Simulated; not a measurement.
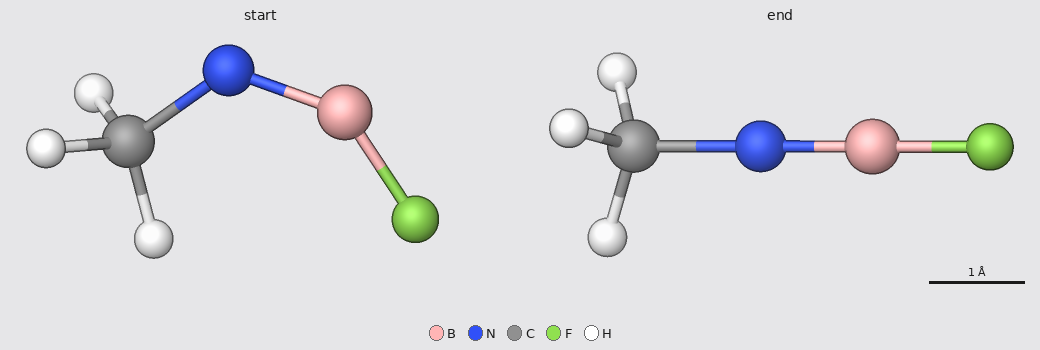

The structure of CH$_{3}$BFN before (left) and after (right) a relaxation, at one scale.

The picture is a ball-and-stick view, seen at a tilt.

It is one of the separated products of a reaction.

Method: RKS PBE0-D4/def2-TZVP. Settings: force threshold 0.005 eV/Å; at most 200 steps.

**What changed between the two?**

Over 9 geometry steps the energy falls by 1.684 eV. The largest force component goes from 4.4 to 0.0019 eV/Å. The F atom moves most after the best rigid fit: 1.06 Å. Largest moves by element: F 1.06 Å, N 0.85 Å, H 0.73 Å, B 0.38 Å, C 0.17 Å. Among the contacts that change: B–N 1.319 → 1.233 Å, B–F 1.361 → 1.298 Å, C–N 1.433 → 1.404 Å. Among the angles between lasting bonds that change: B–N–C 125.6° → 180.0°, N–B–F 139.5° → 180.0°, N–C–H 114.9° → 111.2°. Cost: 14 s on 4 threads of Arm Neoverse V1, on a shared host.
